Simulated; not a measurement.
**Run report: RbCaH₃, band-structure calculation (part 1 of 2)**

- system: RbCaH₃ (10 atoms in the cell)
- method: DFT, r2SCAN+rVV10, plane waves, PAW, no spin polarisation

The structure was built on a prototype by a generator; it need not be a known phase. The geometry comes from this level: r2scan-rvv10.

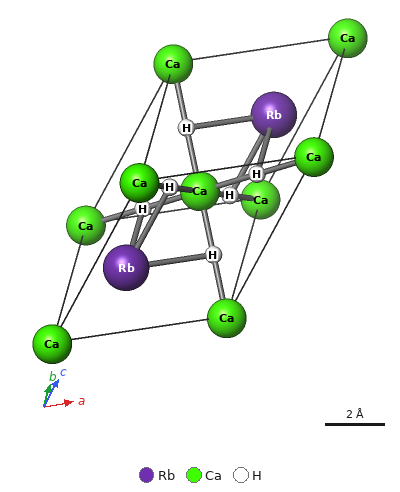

**Figure 1.** The input geometry (ball-and-stick view of the reduced cell, seen at an oblique angle). An atom can appear more than once, as a periodic image.

Input
```yaml
crystal:
  lattice:
    - [3.1773161626, 1.8344243418, 5.1888301259]
    - [-3.1773161626, 1.8344243418, 5.1888301259]
    - [0.0, -3.6688486836, 5.1888301258]
  atoms:
    - { symbol: Rb, position: [0.7442511726, 0.7442511726, 0.7442511726] }
    - { symbol: Rb, position: [0.2442511726, 0.2442511726, 0.2442511726] }
    - { symbol: Ca, position: [0.9943618071, 0.9943618071, 0.9943618071] }
    - { symbol: Ca, position: [0.4943618071, 0.4943618071, 0.4943618071] }
    - { symbol: H, position: [0.7440526081, 0.24499415, 0.2438412623] }
    - { symbol: H, position: [0.2438412623, 0.7440526081, 0.24499415] }
    - { symbol: H, position: [0.24499415, 0.2438412623, 0.7440526081] }
    - { symbol: H, position: [0.74499415, 0.2440526081, 0.7438412623] }
    - { symbol: H, position: [0.2440526081, 0.7438412623, 0.74499415] }
    - { symbol: H, position: [0.7438412623, 0.74499415, 0.2440526081] }
kpoints:
  mp_grid: { grid: [6, 6, 6] }
  band_path:
    path:
      - [0.0, 0.0, 0.0]
      - [-0.5, -0.5, -0.5]
      - [-0.5, -0.2499905389, -0.7500094611]
      - [-0.2499905389, 0.2499905389, -0.5]
      - [0.0, 0.0, -0.5]
      - [0.0, 0.3749952695, -0.3749952695]
      - [-0.3749952695, 0.0, -0.6250047305]
      - [-0.5, 0.0, -0.5]
    npoints: 1
hamiltonian:
  xc: r2scan
  dispersion: rvv10
scf:
  occupations: { method: fermi_dirac, width: 0.03 }
  n_extra_bands: 6
output:
  forces: true
  stress: true
  eigenvalues: true
  write_density: true
  write_potential: true
  elf: true
  volumetric_format: npy
```

Hardware: 4 threads of Arm Neoverse N1, 24 GiB of memory available, shared host.

Run as:
```bash
dft run input.yaml --threads 4 --pin off --max-ram 4608MiB --backend cpu --events-out ev --progress --plain --runs-dir out
```

Log
```
scf.n_extra_bands = 6 over 22 filled bands (N_el = 44.0): the run solves 28 bands
Engine: dft, aarch64-unknown-linux-gnu
Pseudopotentials: kind: paw
Pseudopotential: Rb, paw, valence charge 9, recommended cutoff 500 eV (meta_gga), Rb.paw
Pseudopotential: Ca, paw, valence charge 10, recommended cutoff 500 eV (meta_gga), Ca.paw
Pseudopotential: H, paw, valence charge 1, recommended cutoff 500 eV (meta_gga), H.paw
Functional definition: r2SCAN+rVV10
  parameter k0 = 0.174
  parameter k1 = 0.065
  parameter a1 = 4.9479
  exchange = r2scan_x(k0 = k0, k1 = k1, a1 = a1)
  correlation = r2scan_c + rvv10(11.95, 0.0093)
Crystal: 10 atoms, lattice volume = 181.460 Å³
Basis set: ecut = 500 eV, 4645 PW (Γ), exchange–correlation on 216×216×216 points (64 copies of the dense FFT grid, shifted against one another)
Bands: 28, of which v1, the nominal top of the filled ones, is band 22 counted from 1 (21 counted from 0)
Symmetry: 6 space group operations
Space group: R3c (ITA 161), of the structure as read, at distance tolerance 5.7e-5 Å
k-points: 32 of 216 (time reversal used)
Non-local potential: Rb, projectors of the file, l = 0: 3, l = 1: 2, l = 2: 2
Non-local potential: Ca, projectors of the file, l = 0: 3, l = 1: 2, l = 2: 2
Non-local potential: H, projectors of the file, l = 0: 2, l = 1: 1
PAW form: soft (Blöchl's): semilocal exchange-correlation on the pseudo side does not see the compensation charge
rVV10 density: all electrons in the spheres
PAW frozen core: Rb, regenerated for the run's functional (the file was generated under x = pbe(κ = 0.804, μ = 0.2195149727645171), c = pbe(β = 0.06672455060314922))
PAW frozen core: Ca, regenerated for the run's functional (the file was generated under x = pbe(κ = 0.804, μ = 0.2195149727645171), c = pbe(β = 0.06672455060314922))
PAW one-centre angular grid: Rb, 302 points (default); XC on 160 Gauss nodes
PAW one-centre angular grid: Ca, 302 points (default); XC on 160 Gauss nodes
PAW one-centre angular grid: H, 302 points (default); XC on 160 Gauss nodes
Initial density: superposition of atomic densities (neutral atoms: chi_scale 0, normalization atom), corrected by the library's trained network
Initial wavefunctions: pseudopotential atomic-orbital guess
Functional: x = r2scan, c = r2scan + rvv10(b = 11.95, C = 0.0093); τ floored in thin density (d = 2e-4 eV/Å³)
SCF iter   1: F=—  HF=-10295.341619 eV  |F-HF|=—  |Δ(HF+E_count)|=         —  Δρ=3.99e-3  dr2=1.75e-2  dr2_τ=1.29e-2  ethr=1.77e-3  ⟨swp⟩=11.0  Hψ=5296  notcnv=0  defer=2
preconditioner: auto → Resta (q_TF=auto, 2.154 Å⁻¹)  ε∞=2.6  [insulator: Δε(μ)=3.697 eV  Ē_g=10.736 eV  σ=0.030 eV  W_gap=1.00  n_scr=26 (ndim 8)  ℏωp=13.5 eV  f_vac=0.000  D(μ)=0.00/eV (n_scr^D=0)  ε∞_Penn≈2.6]
SCF iter   2: F=—  HF=-10295.388530 eV  |F-HF|=—  |Δ(HF+E_count)|=   4.69e-2  Δρ=2.00e-3  dr2=4.30e-3  dr2_τ=3.39e-4  ethr=3.98e-5  ⟨swp⟩=3.1  Hψ=2147  notcnv=0  defer=48
SCF iter   3: F=—  HF=-10295.388934 eV  |F-HF|=—  |Δ(HF+E_count)|=   4.04e-4  Δρ=3.31e-4  dr2=9.43e-5  dr2_τ=3.79e-5  ethr=9.78e-6  ⟨swp⟩=2.0  Hψ=1568  notcnv=0  defer=48
SCF iter   4: F=—  HF=-10295.388950 eV  |F-HF|=—  |Δ(HF+E_count)|=   1.61e-5  Δρ=1.08e-4  dr2=1.18e-5  dr2_τ=1.02e-6  ethr=2.14e-7  ⟨swp⟩=3.0  Hψ=1488  notcnv=0  defer=48
SCF iter   5: F=—  HF=-10295.388959 eV  |F-HF|=—  |Δ(HF+E_count)|=   9.24e-6  Δρ=1.54e-5  dr2=3.68e-7  dr2_τ=2.42e-8  ethr=2.69e-8  ⟨swp⟩=3.0  Hψ=1488  notcnv=0  defer=48
SCF iter   6: F=-10295.388959 eV  HF=-10295.388959 eV  |F-HF|=1.26e-9  |Δ(HF+E_count)|=   6.30e-9  Δρ=2.73e-6  dr2=1.16e-8  dr2_τ=1.97e-9  ethr=2.27e-10  ⟨swp⟩=16.8  Hψ=7146  notcnv=0
SCF 1 converged in 6 iterations: F = -10295.388959 eV  dr2 = 1.16e-8
  greatest PAW one-centre occupation: 0.995 electrons in one spin orbital (limit 2), on the Ca atom at site 3 (counted from 0), in its partial waves of l = 0
NSCF: frozen V_eff on 8 k-points
SCF converged after 6 iterations
Free energy (F): -10295.388959 eV
Harris-Foulkes:  -10295.388959 eV  (|F-HF|=1.26e-9)
Internal energy: -10295.388959 eV  (E = F + TS)
E sigma→0 (E₀):  -10295.388959 eV
Fermi energy:    3.811140 eV
--- Per-component energies (eV) ---
  E_band       = -541.823708
  E_kinetic    = 1023.099324
  E_local      = -2792.695654  (includes V_loc(G=0)·N_el)
  E_nonlocal   = 478.370080
  E_hartree    = 836.602981
  E_xc         = -574.075506
  E_vxc        = -765.067120  (∫ρ·V_xc dr)
  E_paw        = -6999.951146  (= ΣΔE_a)
  E_vpaw       = -201.153180  (= ΣTr[D̂ρ^β])
  E_aug_tail   = -0.001538  (compensation charges beyond the density's cutoff)
  E_vtau       = 42.419491  (kinetic-family band-sum trace: ∫τ·v_τ [+ j·A + Jᵃ·Aᵃ] dr)
  E_ewald      = -2266.002315
  E_core_change = -0.735185  (= ΣΔE_core)
  E_smearing   = -0.000000  (= −TS)
  E_closure    = -0.000000  (closes the sum)
  Σ components = -10295.388959   (vs F -10295.388959, Δ=0.00e0)
--- Forces (eV/Å), atoms counted from 1 ---
  atom   1  Rb    -0.00000000    -0.00000000     0.00237619
  atom   2  Rb     0.00000000    -0.00000000     0.00237619
  atom   3  Ca    -0.00000000     0.00000000    -0.00022436
  atom   4  Ca     0.00000000     0.00000000    -0.00022436
  atom   5  H      0.00346705     0.00136362    -0.00071714
  atom   6  H     -0.00291445     0.00232074    -0.00071714
  atom   7  H     -0.00055260    -0.00368436    -0.00071714
  atom   8  H     -0.00346705     0.00136362    -0.00071714
  atom   9  H      0.00291445     0.00232074    -0.00071714
  atom  10  H      0.00055260    -0.00368436    -0.00071714
  max |Σ_I F_I| component: 8.25e-7 eV/Å
--- Stress (GPa, compression-positive) ---
       -0.040704       0.000000       0.000000
        0.000000      -0.040704       0.000000
        0.000000       0.000000      -0.043007
  P = ⅓ Tr σ = -0.0415 GPa (-0.415 kbar)
--- Band table (eV; the first three rows and the last of 32) ---
  k-point 0: bands = ["-37.8977", "-37.8943", "-24.1506", "-24.1300", "-18.0714", "-18.0714", "-18.0714", "-18.0378", "-18.0378", "-18.0378", "-7.7784", "-7.7784", "-7.7784", "-7.6481", "-7.6481", "-7.6481", "-0.8331", "1.5314", "1.5314", "1.7178", "1.7181", "1.7181", "6.9623", "6.9625", "6.9625", "8.6173", "8.8457", "8.8457"]
  k-point 1: bands = ["-37.8975", "-37.8945", "-24.1493", "-24.1313", "-18.0694", "-18.0692", "-18.0692", "-18.0401", "-18.0401", "-18.0399", "-7.7737", "-7.7708", "-7.7708", "-7.6666", "-7.6582", "-7.6582", "-0.6572", "1.5423", "1.5694", "1.5695", "1.7301", "1.7303", "6.7795", "7.0130", "7.0132", "8.6659", "8.6660", "8.7604"]
  k-point 2: bands = ["-37.8969", "-37.8951", "-24.1455", "-24.1351", "-18.0634", "-18.0632", "-18.0631", "-18.0464", "-18.0463", "-18.0458", "-7.7611", "-7.7493", "-7.7493", "-7.7060", "-7.6846", "-7.6846", "-0.1837", "1.0783", "1.6551", "1.6552", "1.7469", "1.7471", "6.5936", "7.1944", "7.1946", "7.7128", "8.1272", "8.1273"]
  k-point 31: bands = ["-37.8960", "-37.8960", "-24.1403", "-24.1403", "-18.0548", "-18.0548", "-18.0548", "-18.0548", "-18.0545", "-18.0545", "-7.7401", "-7.7401", "-7.7182", "-7.7182", "-7.7182", "-7.7182", "0.4511", "0.4511", "1.7273", "1.7273", "1.7273", "1.7273", "6.8697", "6.8697", "7.5659", "7.5659", "7.5659", "7.5659"]
```

File bands.tsv
```
# k_distance	band_0	band_1	band_2	band_3	band_4	band_5	band_6	band_7	band_8	band_9	band_10	band_11	band_12	band_13	band_14	band_15	band_16	band_17	band_18	band_19	band_20	band_21	band_22	band_23	band_24	band_25	band_26	band_27
# fermi_ev = 3.811140
# lock_threshold_ev = 1e-6
# [0, 0, 0] at k_distance = 0.000000
# [-0.5, -0.5, -0.5] at k_distance = 0.605453
# [-0.5, -0.2499905389, -0.7500094611] at k_distance = 1.099850
# [-0.2499905389, 0.2499905389, -0.5] at k_distance = 1.594191
# [0, 0, -0.5] at k_distance = 2.088551
# [0, 0.3749952695, -0.3749952695] at k_distance = 2.516684
# [-0.3749952695, 0, -0.6250047305] at k_distance = 2.944801
# [-0.5, 0, -0.5] at k_distance = 3.192000
# levels_relative_to = fermi_ev
# free_energy_ev = -10295.388959
# largest_residual_norms_ev = 6.155e-4 7.792e-4 4.729e-4 6.171e-4 8.042e-4 9.141e-4 7.385e-4 8.949e-4 8.335e-4 9.290e-4 1.041e-3 1.056e-3 9.936e-4 1.118e-3 1.090e-3 1.272e-3 1.215e-3 9.860e-4 1.588e-3 1.696e-3 1.682e-3 1.529e-3 1.429e-3 1.993e-3 1.627e-3 1.670e-3 1.612e-3 1.944e-3
0.000000	-41.708868	-41.705439	-27.961768	-27.941119	-21.882587	-21.882587	-21.882547	-21.848973	-21.848973	-21.848928	-11.589525	-11.589525	-11.589521	-11.459289	-11.459289	-11.459268	-4.644194	-2.279699	-2.279699	-2.093316	-2.093035	-2.093035	3.151146	3.151392	3.151392	4.806198	5.034541	5.034541
0.605453	-41.707135	-41.707135	-27.951437	-27.951437	-21.865951	-21.865951	-21.865951	-21.865951	-21.865683	-21.865683	-11.551200	-11.551200	-11.529313	-11.529313	-11.529313	-11.529313	-3.359996	-3.359996	-2.083832	-2.083832	-2.083832	-2.083832	3.058527	3.058527	3.754797	3.754797	3.754797	3.754797
1.099850	-41.707134	-41.707134	-27.951427	-27.951427	-21.885151	-21.885151	-21.866140	-21.866140	-21.846230	-21.846230	-11.646734	-11.646734	-11.533523	-11.533523	-11.436611	-11.436611	-3.170776	-3.170776	-2.245195	-2.245195	-2.027038	-2.027038	2.745232	2.745232	4.118397	4.118397	4.212107	4.212107
1.594191	-41.707134	-41.707134	-27.951427	-27.951427	-21.885151	-21.885151	-21.866140	-21.866140	-21.846230	-21.846230	-11.646734	-11.646734	-11.533523	-11.533523	-11.436611	-11.436611	-3.170776	-3.170776	-2.245195	-2.245195	-2.027038	-2.027038	2.745232	2.745232	4.118397	4.118397	4.212107	4.212107
2.088551	-41.707135	-41.707135	-27.951437	-27.951437	-21.865951	-21.865951	-21.865915	-21.865915	-21.865719	-21.865719	-11.551216	-11.551216	-11.529352	-11.529352	-11.529269	-11.529269	-3.359856	-3.359856	-2.084052	-2.084052	-2.083689	-2.083689	3.058532	3.058532	3.753556	3.753556	3.756050	3.756050
2.516684	-41.707371	-41.706898	-27.952942	-27.949913	-21.885121	-21.879798	-21.879425	-21.852543	-21.852259	-21.845891	-11.659012	-11.606726	-11.595844	-11.470630	-11.467085	-11.432708	-3.237426	-3.151685	-2.391571	-2.094876	-2.057275	-1.944671	2.299620	3.565900	3.775147	3.963098	4.034803	4.356729
2.944801	-41.707371	-41.706898	-27.952942	-27.949913	-21.885121	-21.879798	-21.879425	-21.852543	-21.852259	-21.845891	-11.659012	-11.606726	-11.595844	-11.470630	-11.467085	-11.432708	-3.237426	-3.151685	-2.391571	-2.094876	-2.057275	-1.944671	2.299620	3.565900	3.775147	3.963098	4.034803	4.356729
```

Run time: the r2SCAN+rVV10 single point behind this (10 atoms in its input) took 28 s of wall time on 4 threads of Arm Neoverse N1. The machine was shared with other jobs. The program was a development build.
